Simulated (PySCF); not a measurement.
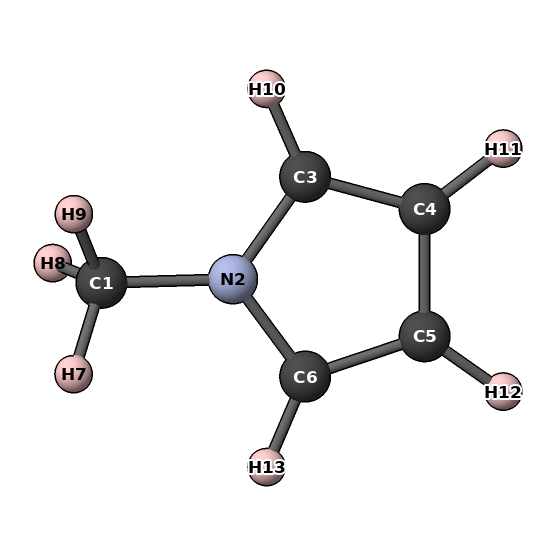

The questions are on isotropic NMR shieldings of the H atoms. The computed structure is the end point of a GFN2-xTB optimisation. No frequency run is at hand to confirm it as a minimum. Level of theory: GIAO PBE0/pcSseg-1 NMR shielding, non-relativistic, gas phase (PySCF 2.14.0).

Which H atom is the most shielded (lowest chemical shift)?

Answer. H7, H9 (28.01 to 28.03 ppm).

Which H atom is the least shielded (highest chemical shift)?

Answer. H10, H13 (25.18 ppm).

How wide is the range of H shifts?

Answer. 2.85 ppm.

Give the isotropic NMR shieldings of the H atoms atom by atom.

```tsv
atom	σ (ppm)
H7	28.03
H8	27.86
H9	28.01
H10	25.18
H11	25.36
H12	25.37
H13	25.18
```

Run time: the PBE0/pcSseg-1 NMR shielding run behind this (13 atoms in its input) took 12 s of wall time on one thread (processor not recorded).
